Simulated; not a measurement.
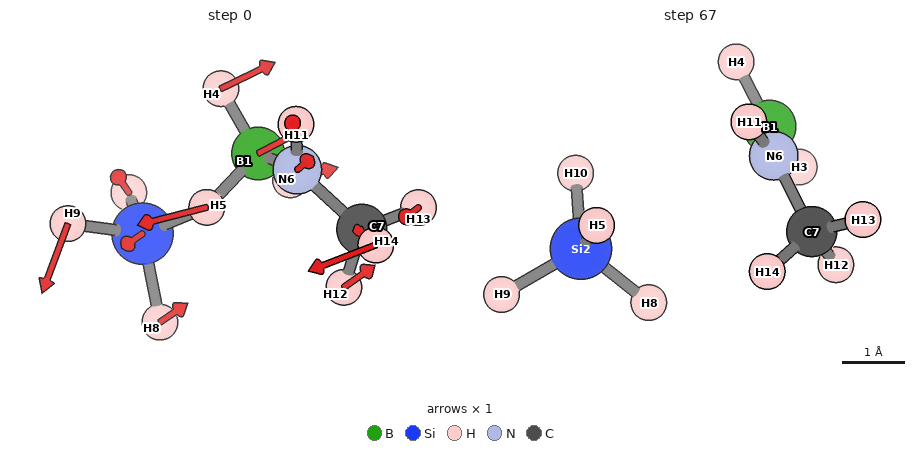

The structure of CH10BNSi (started from a transition state, displaced along its imaginary mode) before (left) and after (right) a relaxation, at one scale. The red arrows give the displacements, at their true length.

A ball-and-stick model, seen at a tilt.

Theory: RKS PBE0-D4/def2-TZVP.

Input file:
```yaml
crystal:
  periodic: [false, false, false]
  atoms:
    - {symbol: B, position_ang: [-0.786504, 0.042547, 0.484688]}
    - {symbol: Si, position_ang: [0.628573, -1.751608, 0.908002]}
    - {symbol: H, position_ang: [-1.420733, -0.669938, -0.291543]}
    - {symbol: H, position_ang: [-1.234941, 0.046397, 1.618576]}
    - {symbol: H, position_ang: [0.525696, -0.250127, 0.554558]}
    - {symbol: N, position_ang: [-0.118865, 1.257741, -0.020022]}
    - {symbol: C, position_ang: [0.011053, 1.439203, -1.426767]}
    - {symbol: H, position_ang: [1.230489, -2.360375, -0.296057]}
    - {symbol: H, position_ang: [1.636626, -1.631595, 1.979981]}
    - {symbol: H, position_ang: [-0.492942, -2.612719, 1.385834]}
    - {symbol: H, position_ang: [-0.139908, 2.061700, 0.566781]}
    - {symbol: H, position_ang: [0.415116, 0.533085, -1.906838]}
    - {symbol: H, position_ang: [-0.958225, 1.645042, -1.901859]}
    - {symbol: H, position_ang: [0.704465, 2.250746, -1.655433]}
basis:
  gaussian: {orbitals: def2-TZVP}
hamiltonian: {xc: pbe0, dispersion: d4}
relax: {f_tol: 0.005, max_steps: 200}
```

Command:
```bash
dft run in.yaml --threads 4 --pin off --events-out ev --progress --plain --max-ram 9574MiB
```

**What changed between the two?**

The largest move after the best rigid fit is that of H5, 1.53 Å. Largest moves by element: H 1.53 Å, B 1.08 Å, Si 0.76 Å, N 0.63 Å, C 0.23 Å. Some distances before and after: B1–H5 1.346 → 3.852 Å, B1–Si2 2.324 → 3.702 Å, B1–N6 1.476 → 1.384 Å, Si2–H5 1.546 → 1.486 Å. Bonds break: B1–H5 (1.35 → 3.85 Å). Bond angles that change, for instance: H5–Si2–H10 125.7° → 109.8°, H5–Si2–H9 97.6° → 108.9°, H3–B1–H4 113.5° → 122.3°. Among other motions, groups turn about N6–C7 by about 35°. After 61 accepted moves (67 points after the start) the energy has fallen by 1.382 eV. The largest force component goes from 0.94 to 0.0047 eV/Å. The line search rejected the trial steps at points 14, 16, 28, 39, 47, 49 of the run, counted from 0. The forces were under the threshold at step 34 (counted from 0), but the run went on from there. Cost: 3 min on 4 threads of Arm Neoverse V1, with other jobs on the host.
